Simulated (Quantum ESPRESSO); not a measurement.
**The (110) face of bcc Mo (7-atom slab): surface electronic structure**

How far below the vacuum do the levels of the (110) face of bcc Mo (7-atom slab) lie, and where along the normal do they sit?

Program: Quantum ESPRESSO 7.5. Level of theory: DFT, PBEsol, plane waves, ultrasoft GBRV pseudopotentials, scalar-relativistic. Results are calculated unless marked as measured.

## Step 1: The starting structure

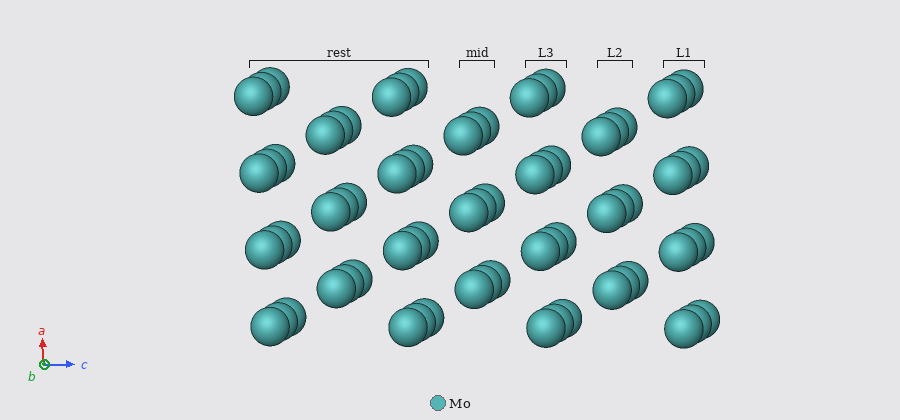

The starting structure, seen from the side, with the c axis across the page (molybdenum teal). 3×2×1 cells are drawn. Some periodic images of atoms are drawn too.

The cell holds 7 atoms: 7 Mo. Its edges and angles: a = 3.147 Å, b = 2.725 Å, c = 27.352 Å, α = 90.0°, β = 90.0°, γ = 54.7°. It derives from Mo. How the cell was made: stoichiometric; both faces alike; layers: 7. Regions: L1, 1 atom (1 Mo); L2, 1 atom (1 Mo); L3, 1 atom (1 Mo); mid, 1 atom (1 Mo); rest, 3 atoms (3 Mo). Vacuum lies along c.

## Step 2: Relaxing the atoms

Levels and vacuum steps follow bond lengths, so the atoms are relaxed first. 3 atoms are held to stand for the bulk.

relax.in reads:

```
&control
  calculation = 'relax'
  prefix = 'pes'
  outdir = './tmp'
  pseudo_dir = './pp'
  tprnfor = .true.
  nstep = 45
  forc_conv_thr = 0.00117
/
&system
  ibrav = 0
  nat = 7
  ntyp = 1
  ecutwfc = 40.0
  ecutrho = 200.0
  occupations = 'smearing'
  nbnd = 57
  smearing = 'fd'
  degauss = 0.00367
/
&electrons
  conv_thr = 4.2e-08
  mixing_beta = 0.3
  electron_maxstep = 120
  mixing_mode = 'local-TF'
/
&ions
/
ATOMIC_SPECIES
Mo 95.9500 mo_pbesol_v1.uspp.F.UPF
CELL_PARAMETERS angstrom
 3.147000000 0.000000000 0.000000000
 1.573500000 2.225265040 0.000000000
 0.000000000 0.000000000 27.351590242
ATOMIC_POSITIONS crystal
Mo 0.000000000 0.000000000 0.744073382
Mo 0.500000000 0.000000000 0.662715588
Mo 0.000000000 0.000000000 0.581357794 0 0 0
Mo 0.500000000 0.000000000 0.500000000 0 0 0
Mo 0.000000000 0.000000000 0.418642206 0 0 0
Mo 0.500000000 0.000000000 0.337284412
Mo 0.000000000 0.000000000 0.255926618
K_POINTS automatic
14 14 1 0 0 0
```

Launch:

```console
> OMP_NUM_THREADS=1 mpirun -n 4 pw.x -nk 4 -in relax.in > relax.out
```

Output:

```text
Program PWSCF v.7.5 starts

     This program is part of the open-source Quantum ESPRESSO suite
     for quantum simulation of materials; please cite
         "P. Giannozzi et al., J. Phys.:Condens. Matter 21 395502 (2009);
         "P. Giannozzi et al., J. Phys.:Condens. Matter 29 465901 (2017);
         "P. Giannozzi et al., J. Chem. Phys. 152 154105 (2020);
          URL
     in publications or presentations arising from this work. More details at

     Parallel version (MPI & OpenMP), running on       4 processor cores
     Number of MPI processes:                 4
     Threads/MPI process:                     1

     MPI processes distributed on     1 nodes
     500711 MiB available memory on the printing compute node when the environment starts

     Current dimensions of program PWSCF are:
     Max number of different atomic species (ntypx) = 10
     Max number of k-points (npk) =  40000
     Max angular momentum in pseudopotentials (lmaxx) =  4
     Message from routine setup:
     using ibrav=0 with symmetry is DISCOURAGED, use correct ibrav instead

     K-points division:     npool     =       4
     Subspace diagonalization in iterative solution of the eigenvalue problem:
     a serial algorithm will be used

     G-vector sticks info
     --------------------
     sticks:   dense  smooth     PW     G-vecs:    dense   smooth      PW
     Sum         399     315    117                61871    44147    9119

     Using Slab Decomposition

     bravais-lattice index     =            0
     lattice parameter (alat)  =       5.9470  a.u.
     unit-cell volume          =    1292.5807 (a.u.)^3
     number of atoms/cell      =            7
     number of atomic types    =            1
     number of electrons       =        98.00
     number of Kohn-Sham states=           57
     kinetic-energy cutoff     =      40.0000  Ry
     charge density cutoff     =     200.0000  Ry
     scf convergence threshold =      4.2E-08
     mixing beta               =       0.3000
     number of iterations used =            8  local-TF  mixing
     energy convergence thresh.=      1.0E-04
     force convergence thresh. =      1.2E-03
     Exchange-correlation= SLA  PW   PSX  PSC
                           (   1   4  10   8   0   0   0)
     nstep                     =           45

     celldm(1)=   5.946968  celldm(2)=   0.000000  celldm(3)=   0.000000
     celldm(4)=   0.000000  celldm(5)=   0.000000  celldm(6)=   0.000000

     crystal axes: (cart. coord. in units of alat)
               a(1) = (   1.000000   0.000000   0.000000 )
               a(2) = (   0.500000   0.707107   0.000000 )
               a(3) = (   0.000000   0.000000   8.691322 )

     reciprocal axes: (cart. coord. in units 2 pi/alat)
               b(1) = (  1.000000 -0.707107  0.000000 )
               b(2) = (  0.000000  1.414214  0.000000 )
               b(3) = (  0.000000  0.000000  0.115057 )

     PseudoPot. # 1 for Mo read from file:
     ./pp/mo_pbesol_v1.uspp.F.UPF
     Pseudo is Ultrasoft + core correction, Zval = 14.0
     Generated by new atomic code, or converted to UPF format
     Using radial grid of  889 points,  6 beta functions with:
                l(1) =   0
                l(2) =   0
                l(3) =   1
                l(4) =   1
                l(5) =   2
                l(6) =   2
     Q(r) pseudized with  6 coefficients,  rinner =    1.000   1.000   1.000
                                                       1.000   1.000

     atomic species   valence    mass     pseudopotential
     Mo               14.00    95.95000     Mo( 1.00)

      8 Sym. Ops., with inversion, found

   Cartesian axes

     site n.     atom                  positions (alat units)
         1        Mo     tau(   1) = (   0.0000000   0.0000000   6.4669813  )
         2        Mo     tau(   2) = (   0.5000000   0.0000000   5.7598746  )
         3        Mo     tau(   3) = (   0.0000000   0.0000000   5.0527678  )
         4        Mo     tau(   4) = (   0.5000000   0.0000000   4.3456610  )
         5        Mo     tau(   5) = (   0.0000000   0.0000000   3.6385542  )
         6        Mo     tau(   6) = (   0.5000000   0.0000000   2.9314474  )
         7        Mo     tau(   7) = (   0.0000000   0.0000000   2.2243406  )

     number of k points=    57  Fermi-Dirac smearing, width (Ry)=  0.0037
                       cart. coord. in units 2pi/alat
        k(    1) = (   0.0000000   0.0000000   0.0000000), wk =   0.0102041
        k(    2) = (   0.0000000   0.1010153   0.0000000), wk =   0.0204082
        k(    3) = (   0.0000000   0.2020305   0.0000000), wk =   0.0204082
        k(    4) = (   0.0000000   0.3030458   0.0000000), wk =   0.0204082
        k(    5) = (   0.0000000   0.4040610   0.0000000), wk =   0.0204082
        k(    6) = (   0.0000000   0.5050763   0.0000000), wk =   0.0204082
        k(    7) = (   0.0000000   0.6060915   0.0000000), wk =   0.0204082
        k(    8) = (   0.0000000  -0.7071068   0.0000000), wk =   0.0102041
        k(    9) = (   0.0714286  -0.0505076   0.0000000), wk =   0.0408163
        k(   10) = (   0.0714286   0.1515229   0.0000000), wk =   0.0408163
        k(   11) = (   0.0714286   0.2525381   0.0000000), wk =   0.0408163
        k(   12) = (   0.0714286   0.3535534   0.0000000), wk =   0.0408163
        k(   13) = (   0.0714286   0.4545686   0.0000000), wk =   0.0408163
        k(   14) = (   0.0714286   0.5555839   0.0000000), wk =   0.0408163
        k(   15) = (   0.0714286  -0.7576144   0.0000000), wk =   0.0408163
        k(   16) = (   0.1428571  -0.1010153   0.0000000), wk =   0.0408163
[...]
k(   50) = (   0.4285714  -1.0101525   0.0000000), wk =   0.0408163
        k(   51) = (   0.4285714  -0.9091373   0.0000000), wk =   0.0408163
        k(   52) = (   0.4285714  -0.8081220   0.0000000), wk =   0.0408163
        k(   53) = (   0.4285714  -0.7071068   0.0000000), wk =   0.0204082
        k(   54) = (  -0.5000000   0.3535534   0.0000000), wk =   0.0204082
        k(   55) = (  -0.5000000   0.4545686   0.0000000), wk =   0.0408163
        k(   56) = (  -0.5000000   0.5555839   0.0000000), wk =   0.0408163
        k(   57) = (  -0.5000000   0.6565992   0.0000000), wk =   0.0408163

     Dense  grid:    61871 G-vectors     FFT dimensions: (  27,  24, 240)

     Smooth grid:    44147 G-vectors     FFT dimensions: (  24,  24, 216)

     Estimated max dynamical RAM per process >     173.75 MB

     Estimated total dynamical RAM >     649.67 MB

     Check: negative core charge=   -0.000001

     Initial potential from superposition of free atoms

[...]
Mo               0.5000000000        0.0000000000        0.5000000000    0   0   0
Mo               0.0000000000        0.0000000000        0.4186422060    0   0   0
Mo               0.5000000000        0.0000000000        0.3363472108
Mo               0.0000000000        0.0000000000        0.2572677336

     XML data file
     NEW-OLD atomic charge density approx. for the potential

     Check: negative core charge=   -0.000001

[...]
per-process dynamical memory:   128.4 Mb

     Self-consistent Calculation

[...]
negative rho (up, do
[... cut ...]
01  10.5226  10.8465  11.1293  11.3764  11.6405  12.0115
[...]
k = 0.3571 0.3536 0.0000 (  5542 PWs)   bands (ev):

[...]
k = 0.3571-0.7576 0.0000 (  5538 PWs)   bands (ev):

[...]
k = 0.4286-0.3030 0.0000 (  5542 PWs)   bands (ev):

[...]
k = 0.4286-0.2020 0.0000 (  5541 PWs)   bands (ev):

[...]
k = 0.4286-0.1010 0.0000 (  5559 PWs)   bands (ev):

[...]
k = 0.4286 0.0000 0.0000 (  5550 PWs)   bands (ev):

[...]
k = 0.4286-1.0102 0.0000 (  5515 PWs)   bands (ev):

[...]
12.2415

          k = 0.4286-0.9091 0.0000 (  5531 PWs)   bands (ev):

[...]
12.3371

          k = 0.4286-0.8081 0.0000 (  5543 PWs)   bands (ev):

[...]
12.4029

          k = 0.4286-0.7071 0.0000 (  5550 PWs)   bands (ev):

[...]
12.5529

          k =-0.5000 0.3536 0.0000 (  5548 PWs)   bands (ev):

[...]
12.3176

          k =-0.5000 0.4546 0.0000 (  5536 PWs)   bands (ev):

[...]
12.2821

          k =-0.5000 0.5556 0.0000 (  5536 PWs)   bands (ev):

[...]
10.0492  10.3794  10.6273  11.0220  11.5505  12.0165  12.0626  12.1971
    12.3476

          k =-0.5000 0.6566 0.0000 (  5548 PWs)   bands (ev):

   -50.7932 -50.7918 -50.7829 -50.7483 -50.7425 -50.5512 -50.5512 -25.4955
   -25.4667 -25.4293 -25.3714 -25.2587 -25.1847 -25.0599 -24.9914 -24.9427
   -24.9193 -24.8612 -24.8472 -24.7875 -24.6648 -24.6634 -24.6114 -24.5807
   -24.4693 -24.4229 -24.3851 -24.3619   6.0960   6.1478   6.2777   6.4268
     6.7578   7.0182   7.0278   7.0776   7.2216   7.2400   7.3167   7.4905
     7.7795   8.0845   8.4589   8.6027   8.6262   8.6692   8.8952   9.2126
     9.3245   9.5954  10.0422  10.7019  11.3015  11.4919  11.7811  12.1274
    12.3842

     the Fermi energy is    10.2209 ev

!    total energy              =    -975.17633017 Ry
[...]
smearing contrib. (-TS)   =      -0.00353324 Ry
     internal energy E=F+TS    =    -975.17279693 Ry

     The total energy is F=E-TS. E is the sum of the following terms:
     one-electron contribution =   -8206.08364795 Ry
     hartree contribution      =    4124.11759310 Ry
     xc contribution           =    -134.42225448 Ry
     ewald contribution        =    3241.21551240 Ry

     convergence has been achieved in  16 iterations

[...]
Forces acting on atoms (cartesian axes, Ry/au):

     atom    1 type  1   force =     0.00000000    0.00000000    0.00118675
     atom    2 type  1   force =     0.00000000    0.00000000   -0.00717167
     atom    3 type  1   force =     0.00000000   -0.00000000   -0.00114933
     atom    4 type  1   force =     0.00000000    0.00000000    0.00000000
     atom    5 type  1   force =     0.00000000    0.00000000    0.00114933
     atom    6 type  1   force =     0.00000000   -0.00000000    0.00717167
     atom    7 type  1   force =     0.00000000    0.00000000   -0.00118675

     Total force =     0.010280     Total SCF correction =     0.000120
     Energy error            =      5.9E-04 Ry
     Gradient error          =      7.2E-03 Ry/Bohr

     number of scf cycles    =   8
     number of bfgs steps    =   7

     energy             old  =    -975.1757402655 Ry
     energy             new  =    -975.1763301697 Ry

     CASE: energy            _new < energy            _old

     new trust radius        =       0.0446404382 bohr
     new conv_thr            =       0.0000000025 Ry

ATOMIC_POSITIONS (crystal)
Mo              -0.0000000000        0.0000000000        0.7384156421
Mo               0.5000000000       -0.0000000000        0.6622077089
Mo               0.0000000000        0.0000000000        0.5813577940    0   0   0
Mo               0.5000000000        0.0000000000        0.5000000000    0   0   0
Mo               0.0000000000        0.0000000000        0.4186422060    0   0   0
Mo               0.5000000000       -0.0000000000        0.3377922911
Mo               0.0000000000       -0.0000000000        0.2615843579

     XML data file
     NEW-OLD atomic charge density approx. for the potential

     Check: negative core charge=   -0.000001

[...]
per-process dynamical memory:   128.4 Mb

     Self-consistent Calculation

[...]
total energy              =    -975.17659808 Ry
     estimated scf accuracy    <       0.00004108 Ry

     iteration #  6     ecut=    40.00 Ry     beta= 0.30
     Davidson diagonalization with overlap
     ethr =  2.04E-08,  avg # of iterations =  1.3

     negative rho (up, down):  3.075E-03 0.000E+00

     total cpu time spent up to now is     1078.1 secs

     total energy              =    -975.17659874 Ry
     estimated scf accuracy    <       0.00000180 Ry

     iteration #  7     ecut=    40.00 Ry     beta= 0.30
     Davidson diagonalization with overlap
     ethr =  1.84E-09,  avg # of iterations =  5.3

     negative rho (up, down):  3.080E-03 0.000E+00

     total cpu time spent up to now is     1087.1 secs

     total energy              =    -975.17659917 Ry
     estimated scf accuracy    <       0.00000516 Ry

     iteration #  8     ecut=    40.00 Ry     beta= 0.30
     Davidson diagonalization with overlap
     ethr =  1.84E-09,  avg # of iterations =  1.6

     negative rho (up, down):  3.089E-03 0.000E+00

     total cpu time spent up to now is     1093.5 secs

     total energy              =    -975.17659907 Ry
     estimated scf accuracy    <       0.00000177 Ry

     iteration #  9     ecut=    40.00 Ry     beta= 0.30
     Davidson diagonalization with overlap
     ethr =  1.80E-09,  avg # of iterations =  4.0

     negative rho (up, down):  3.089E-03 0.000E+00

     total cpu time spent up to now is     1101.6 secs

     total energy              =    -975.17659916 Ry
     estimated scf accuracy    <       0.00000517 Ry

     iteration # 10     ecut=    40.00 Ry     beta= 0.30
     Davidson diagonalization with overlap
     ethr =  1.80E-09,  avg # of iterations =  2.0

     negative rho (up, down):  3.088E-03 0.000E+00

     total cpu time spent up to now is     1108.1 secs

     total energy              =    -975.17659922 Ry
     estimated scf accuracy    <       0.00000064 Ry

     iteration # 11     ecut=    40.00 Ry     beta= 0.30
     Davidson diagonalization with overlap
     ethr =  6.57E-10,  avg # of iterations =  3.4

     negative rho (up, down):  3.082E-03 0.000E+00

     total cpu time spent up to now is     1115.4 secs

     total energy              =    -975.17659927 Ry
     estimated scf accuracy    <       0.00000006 Ry

     iteration # 12     ecut=    40.00 Ry     beta= 0.30
     Davidson diagonalization with overlap
     ethr =  6.18E-11,  avg # of iterations =  4.2

     negative rho (up, down):  3.071E-03 0.000E+00

     total cpu time spent up to now is     1122.9 secs

     total energy              =    -975.17659927 Ry
     estimated scf accuracy    <       0.00000023 Ry

     iteration # 13     ecut=    40.00 Ry     beta= 0.30
     Davidson diagonalization with overlap
     ethr =  6.18E-11,  avg # of iterations =  3.0

     negative rho (up, down):  3.066E-03 0.000E+00

     total cpu time spent up to now is     1129.9 secs

     tot
```

It took 21 min on 4 MPI ranks of Intel Xeon Platinum 8488C (Sapphire Rapids), shared host; 84 min of CPU time.

Relaxation path:

| step | energy less that of the first step (eV) | largest force (eV/Å) |
| --- | --- | --- |
| 1 | 0.0000 | 0.8487 |
| 2 | -0.0419 | 0.6979 |
| 3 | -0.0733 | 0.5261 |
| 4 | -0.0977 | 0.2655 |
| 5 | -0.1041 | 0.2658 |
| 6 | -0.1086 | 0.2945 |
| 7 | -0.1145 | 0.2759 |
| 8 | -0.1225 | 0.1844 |
| 9 | -0.1262 | 0.1807 |
| 10 | -0.1263 | 0.1737 |

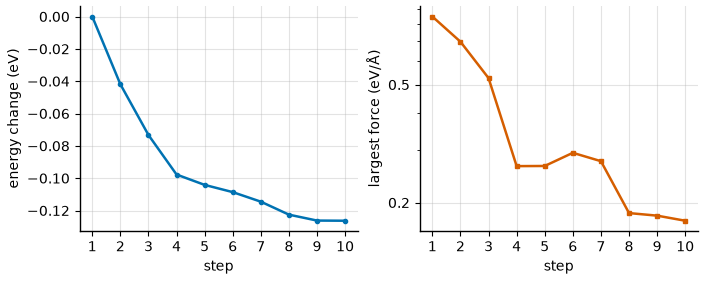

Energy and largest force along the relaxation.

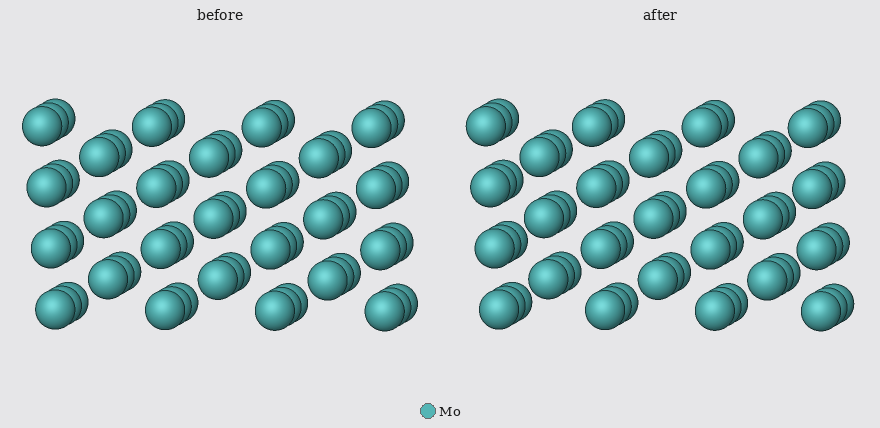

Before and after, at one scale.

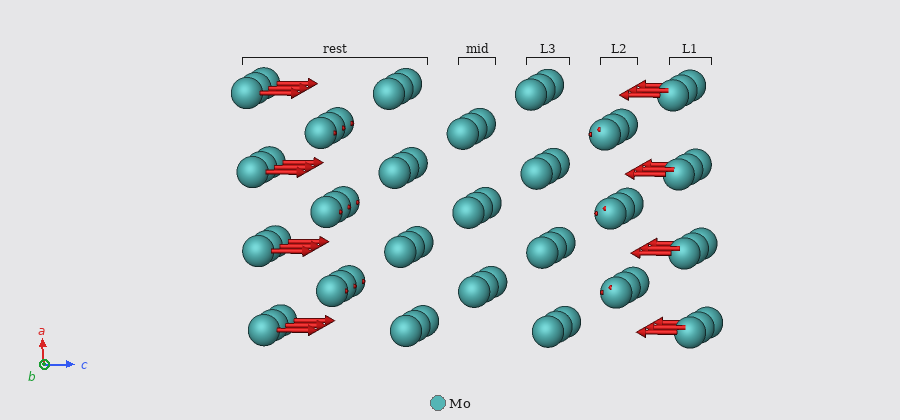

Displacements in the relaxation, exaggerated; the longest in the cell stands for 0.15 Å. 3×2×1 cells are drawn. Some periodic images of atoms are drawn too.

The atoms that moved most (Å):

| atom | dx | dy | dz | length |
| --- | --- | --- | --- | --- |
| Mo7 | 0.000 | 0.000 | 0.152 | 0.152 |
| Mo1 | 0.000 | 0.000 | -0.152 | 0.152 |
| Mo6 | 0.000 | 0.000 | 0.013 | 0.013 |
| Mo2 | 0.000 | 0.000 | -0.013 | 0.013 |

This step gave:

```yaml
free_energy: -13267.9537 eV
fermi_energy: 10.22 eV
```

The relaxation ends 18 meV an atom lower, with a reported largest force of 0.17 eV/Å.

[end of part 1 of 4]

[Logs are printed without paths, hosts, clocks, repeated set-up lines and the standing remarks that a program may print on its own settings, such as how far it seeks lower states.]

[Hosts, paths, dates, database ids (printed as entryN), source tags and the programs' standing remarks are cut or masked in the printed files.]

[Maps of the electrostatic potential energy from the unnamed code leave out the sawtooth potential of an applied field or a dipole correction, so their vacuum need not be flat; work functions include it.]
